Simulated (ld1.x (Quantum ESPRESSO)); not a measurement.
Run report: As, pseudopotential generation

System: arsenic (As, Z = 33), core [Ar] 3d10, reference valence 4s2 4p2.5 (an ion of charge +0.5), valence charge 5.
Method: PAW potential, LDA (PZ), scalar-relativistic, made with ld1.x (Quantum ESPRESSO) 7.5.

## Input file
```
 &input
   title='As', zed=33., rel=1, dft='PZ', iswitch=3,
   config='[Ar] 3d10 4s2 4p2.5 4d-2',
   nld=3, rlderiv=2.50, eminld=-3.0, emaxld=5.0, deld=0.02
 /
 &inputp
   pseudotype=3, lpaw=.true., tm=.true., lloc=-2, rcloc=0.95,
   nlcc=.true., new_core_ps=.true.,
   which_augfun='PSQ', rmatch_augfun_nc=.true.,
   file_pseudopw='As.UPF', file_wfcaegen='ae.wfc', file_wfcncgen='nc.wfc', file_beta='beta', file_chi='chi', file_wfcusgen='us.wfc'
 /
6
4S  1  0   2.00   0.00  1.00  1.20  0.0
4S  1  0   0.00   0.45  1.00  1.20  0.0
4P  2  1   2.50   0.00  1.80  2.30  0.0
4P  2  1   0.00   4.50  1.80  2.30  0.0
4D  3  2  -2.00  -0.20  1.30  1.85  0.0
4D  3  2  -2.00   1.10  1.30  1.85  0.0
 &test
   configts(1)='4s2 4p2.5'
 /
```

Run as:
```bash
ld1.x < As.in > As.out
```

## Log
```
     Program LD1 v.7.5
     --------------------------- All-electron run ----------------------------

     As
     scalar relativistic calculation

     atomic number is 33.00
     dft =PZ   lsd =0 sic =0 latt =0  beta=0.20 tr2=1.0E-14
     Exchange-correlation= PZ
                           (   1   1   0   0   0   0   0)
     mesh =1209 r(mesh) =  99.83237 a.u. xmin = -7.00 dx = 0.01250
     1 Ry =  13.60569312 eV, c = 137.03599908

     n l     nl                  e(Ry)          e(Ha)          e(eV)
     1 0     1S 1( 2.00)      -860.1901      -430.0950    -11703.4819
     2 0     2S 1( 2.00)      -109.4393       -54.7197     -1488.9981
     2 1     2P 1( 6.00)       -96.1098       -48.0549     -1307.6400
     3 0     3S 1( 2.00)       -14.2692        -7.1346      -194.1425
     3 1     3P 1( 6.00)       -10.1470        -5.0735      -138.0574
     3 2     3D 1(10.00)        -3.3463        -1.6732       -45.5291
     4 0     4S 1( 2.00)        -1.3940        -0.6970       -18.9668
     4 1     4P 1( 2.50)        -0.6811        -0.3406        -9.2673

     final scf error:  2.2E-15 reached in  26 iterations

     Etot =   -4515.234160 Ry,   -2257.617080 Ha,  -61432.890360 eV

     Ekin =    4600.536694 Ry,    2300.268347 Ha,   62593.490464 eV
     Encl =  -10879.161761 Ry,   -5439.580881 Ha, -148018.536361 eV
     Eh   =    1924.146402 Ry,     962.073201 Ha,   26179.345467 eV
     Exc  =    -160.755495 Ry,     -80.377747 Ha,   -2187.189931 eV

     normalization and overlap integrals

     s(1S/1S) =  1.000000  <r> =   0.0456  <r2> =    0.0028  r(max) =   0.0299
     s(2S/2S) =  1.000000  <r> =   0.2031  <r2> =    0.0486  r(max) =   0.1701
     s(2P/2P) =  1.000000  <r> =   0.1774  <r2> =    0.0385  r(max) =   0.1358
     s(3S/3S) =  1.000000  <r> =   0.5995  <r2> =    0.4144  r(max) =   0.5239
     s(3P/3P) =  1.000000  <r> =   0.6180  <r2> =    0.4491  r(max) =   0.5239
     s(3D/3D) =  1.000000  <r> =   0.6784  <r2> =    0.5825  r(max) =   0.4740
     s(4S/4S) =  1.000000  <r> =   1.9012  <r2> =    4.1536  r(max) =   1.5936
     s(4P/4P) =  1.000000  <r> =   2.4104  <r2> =    6.8035  r(max) =   1.9222

     ------------------------ End of All-electron run ------------------------

     --------------------- Generating PAW atomic setup --------------------

      Generating local potential from pseudized AE potential:
      Matching radius rcloc =   0.9500
      Enforcing V''(0)=0 (lloc=-2)

      Local pseudo, rcloc= 0.955 Estimated cut-off energy=    34.32 Ry

      Computing core charge for nlcc:

       r > 1.26 : true rho core
      Core charge pseudized with two Bessel functions
      Integrated core pseudo-charge :   9.92
      Wfc-us  4S rcutus= 1.195  Estimated cut-off energy=    82.29 Ry
      Wfc-us  4S rcutus= 1.195  Estimated cut-off energy=    28.87 Ry
      Wfc-us  4P rcutus= 2.290  Estimated cut-off energy=    14.69 Ry
      Wfc-us  4P rcutus= 2.290  Estimated cut-off energy=    31.66 Ry
      Wfc-us  4D rcutus= 1.828  Estimated cut-off energy=    30.64 Ry
      Wfc-us  4D rcutus= 1.828  Estimated cut-off energy=    32.12 Ry

     Required augmentation: PSQ   radius:    2.300000

     Q pseudized with Bessel functions
     Expected ecutrho=     237.2572 due to l1=  0   l2=  2

     Estimated PAW energy = -169.154702 Ryd

     The PAW screened D coefficients
     1.27739    -0.70643     0.00000     0.00000     0.00000     0.00000
    -0.70643     0.65165     0.00000     0.00000     0.00000     0.00000
     0.00000     0.00000     0.87725     1.07398     0.00000     0.00000
     0.00000     0.00000     1.07398     1.48666     0.00000     0.00000
     0.00000     0.00000     0.00000     0.00000     0.22133     0.27347
     0.00000     0.00000     0.00000     0.00000     0.27347     0.31578

     The PAW descreened D coefficients (US)
    -6.60027    -0.43525     0.00000     0.00000     0.00000     0.00000
    -0.43525     2.06479     0.00000     0.00000     0.00000     0.00000
     0.00000     0.00000     0.38764    23.82897     0.00000     0.00000
     0.00000     0.00000    23.82897    -0.05165     0.00000     0.00000
     0.00000     0.00000     0.00000     0.00000     1.44654     1.29633
     0.00000     0.00000     0.00000     0.00000     1.29633     1.16200

     ------------------- End of pseudopotential generation -------------------

     --------------------------- All-electron run ----------------------------

     As
     scalar relativistic calculation

     atomic number is 33.00
     dft = SLA  PZ   NOGX NOGC   lsd =0 sic =0 latt =0  beta=0.20 tr2=1.0E-14
     Exchange-correlation=  SLA  PZ   NOGX NOGC
                           (   1   1   0   0   0   0   0)
     mesh =1209 r(mesh) =  99.83237 a.u. xmin = -7.00 dx = 0.01250
     1 Ry =  13.60569312 eV, c = 137.03599908

     n l     nl                  e(Ry)          e(Ha)          e(eV)
     1 0     1S 1( 2.00)      -860.1901      -430.0950    -11703.4819
     2 0     2S 1( 2.00)      -109.4393       -54.7197     -1488.9981
     2 1     2P 1( 6.00)       -96.1098       -48.0549     -1307.6400
     3 0     3S 1( 2.00)       -14.2692        -7.1346      -194.1425
     3 1     3P 1( 6.00)       -10.1470        -5.0735      -138.0574
     3 2     3D 1(10.00)        -3.3463        -1.6732       -45.5291
     4 0     4S 1( 2.00)        -1.3940        -0.6970       -18.9668
     4 1     4P 1( 2.50)        -0.6811        -0.3406        -9.2673

     final scf error:  2.2E-15 reached in  26 iterations

     Etot =   -4515.234160 Ry,   -2257.617080 Ha,  -61432.890360 eV

     Ekin =    4600.536694 Ry,    2300.268347 Ha,   62593.490464 eV
     Encl =  -10879.161761 Ry,   -5439.580881 Ha, -148018.536361 eV
     Eh   =    1924.146402 Ry,     962.073201 Ha,   26179.345467 eV
     Exc  =    -160.755495 Ry,     -80.377747 Ha,   -2187.189931 eV

     normalization and overlap integrals

     s(1S/1S) =  1.000000  <r> =   0.0456  <r2> =    0.0028  r(max) =   0.0299
     s(2S/2S) =  1.000000  <r> =   0.2031  <r2> =    0.0486  r(max) =   0.1701
     s(2P/2P) =  1.000000  <r> =   0.1774  <r2> =    0.0385  r(max) =   0.1358
     s(3S/3S) =  1.000000  <r> =   0.5995  <r2> =    0.4144  r(max) =   0.5239
     s(3P/3P) =  1.000000  <r> =   0.6180  <r2> =    0.4491  r(max) =   0.5239
     s(3D/3D) =  1.000000  <r> =   0.6784  <r2> =    0.5825  r(max) =   0.4740
     s(4S/4S) =  1.000000  <r> =   1.9012  <r2> =    4.1536  r(max) =   1.5936
     s(4P/4P) =  1.000000  <r> =   2.4104  <r2> =    6.8035  r(max) =   1.9222

     ------------------------ End of All-electron run ------------------------

     Computing logarithmic derivative in   2.51497

       Warning: n=1, l=0 expected 0 nodes, found 1
       Setting wfc to zero for this iteration
       (This warning will only be printed once per wavefunction)

       Zero norm: self consistency problem; state:  1 (l=  0, j=0.0)
       Zero norm: self consistency problem; state:  1 (l=  0, j=0.0)

       Warning: n=2, l=1 expected 0 nodes, found 1
       Setting wfc to zero for this iteration
       (This warning will only be printed once per wavefunction)

 %%%%%%%%%%%%%%%%%%%%%%%%%%%%%%%%%%%%%%%%%%%%%%%%%%%%%%%%%%%%%%%%%%%%%%%%%%%%%%
     Error in routine new_paw_hamiltonian (1):
     negative rho
 %%%%%%%%%%%%%%%%%%%%%%%%%%%%%%%%%%%%%%%%%%%%%%%%%%%%%%%%%%%%%%%%%%%%%%%%%%%%%%

     stopping ...
```

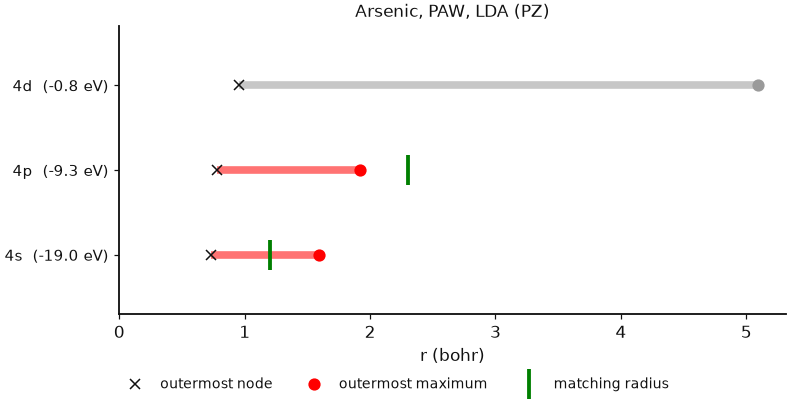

Figure 1. Outer shells of the all-electron reference atom: each bar runs from the outermost node (or the nucleus) to the outermost maximum of u(r); the tick is the radius chosen for the pseudo-wave. Shells without a tick have no pseudo-wave of their own. Levels, nodes and maxima are from ld1.x, scalar-relativistic.

- Radii against the shells: 4s: 1.20 bohr, between node and maximum; 4p: 2.30 bohr, outside the maximum.

## Outcome

| quantity | value |
| --- | --- |
| outcome | ended with an error |
| hardware | 1 CPU thread, shared host |

## What went wrong

The generator stopped with the message “new_paw_hamiltonian: negative rho”. In words: the spherical valence density built from the smooth waves and the augmentation charge turned negative at some radius.

Run time: the run behind this lasted 0.38 s of wall time on one thread (processor not recorded).
